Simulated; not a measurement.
# H2O+ (doublet): trial inputs and their diagnosis at angle H2–O1–H3 = 180.0°

2 inputs are run for H2O+ (doublet) as typed; the log has to tell whether the result can be used and what must change.

The runs use an electronic-structure code, Gaussian basis; the settings change from run to run.

11 further runs of the same task are left out: 3 for a mislabelled method, 5 that didn't finish, 3 set aside as unsound or not needed.

### Step 1. The geometry

The geometry derives from a PBE0/def2-TZVP stationary point (not a proven minimum). One angle is set to the value named; bond lengths are kept.

3 atoms, charge 1, spin multiplicity 2.

Atoms are counted from 1 here; the program's logs count them from 0.

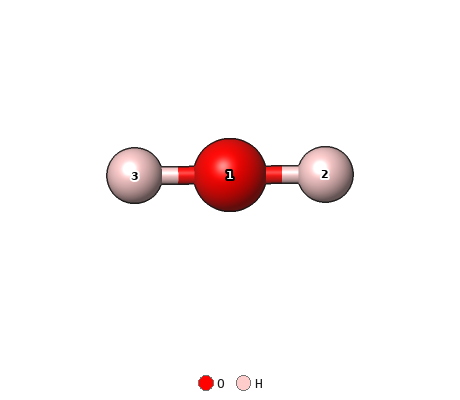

The structure; oxygen red, hydrogen pink; atoms are numbered from 1 in the order of the file.

### Step 2. Input 1

in.yaml reads:

```yaml
crystal:
  periodic: [false, false, false]
  atoms:
    - {symbol: O, position_ang: [0.000000, 0.000000, 0.000000]}
    - {symbol: H, position_ang: [0.000000, 0.000000, -1.003807]}
    - {symbol: H, position_ang: [0.000000, 0.000000, 1.003807]}
basis:
  gaussian: {orbitals: cc-pVDZ}
total_charge: 1
magnetization: {spin_polarized: false, initial_magnetization: 1}
correlation: {active_space: {window: {electrons: 3, orbitals: 4}, fixed_orbitals: true}}
accuracy: high
charge: 1
```

Started as:

```console
dft run in.yaml --threads 1 --pin off --events-out ev --progress --plain --max-ram 2393MiB
```

Output:

```text
Error: YAML parse error: error: line 13 column 1: unknown field `charge`, expected one of crystal, accuracy, basis, kpoints, hamiltonian, magnetization, projection, total_charge, correlation, batch, efield, external_charges, scf, relax, neb, saddle, md, ramp, phonons, dielectric, real_time, elastic, magnetic_configurations, gw, evaluate, workflow, output, checkpoint, execution
  --> <input>:13:1
   |
11 | correlation: {active_space: {window: {electrons: 3, orbitals: 4},…
12 | accuracy: high
13 | charge: 1
   | ^ unknown field `charge`, expected one of crystal, accuracy, basis, kpoints, hamiltonian, magnetization, projection, total_charge, correlation, batch, efield, external_charges, scf, relax, neb, saddle, md, ramp, phonons, dielectric, real_time, elastic, magnetic_configurations, gw, evaluate, workflow, output, checkpoint, execution
```

Run time: 0.03 s. Hardware: 1 thread of Arm Neoverse V1, shared host.

What is wrong: The run was refused. The input holds a key that the program doesn't read here. To mend it, remove it or spell it as the reference does.

### Step 3. Input 2

in.yaml reads:

```yaml
crystal:
  periodic: [false, false, false]
  atoms:
    - {symbol: O, position_ang: [0.000000, 0.000000, 0.000000]}
    - {symbol: H, position_ang: [0.000000, 0.000000, -1.003807]}
    - {symbol: H, position_ang: [0.000000, 0.000000, 1.003807]}
basis:
  gaussian: {orbitals: cc-pVDZ}
total_charge: 1
magnetization: {spin_polarized: false, initial_magnetization: 1}
correlation: {active_space: {window: {electrons: 3, orbitals: 3}, places: [1, 2]}}
```

Launched as before.

Output:

```text
Error: invalid value for `correlation.active_space`: name one of window, places and ras
```

Run time: 0.03 s. Hardware: 1 thread of Arm Neoverse V1, shared host.

What is wrong: The run was refused. The active space is defined twice. Fix: keep one definition.

### Step 4. Summary

```tsv
input	level	ended	cause	time
1	CASCI(3,4)/cc-pVDZ	refused	the input holds a key that the program doesn't read here	0.03 s
2	CASSCF(3,3)/cc-pVDZ	refused	the active space is defined twice	0.03 s
```

2 refused.
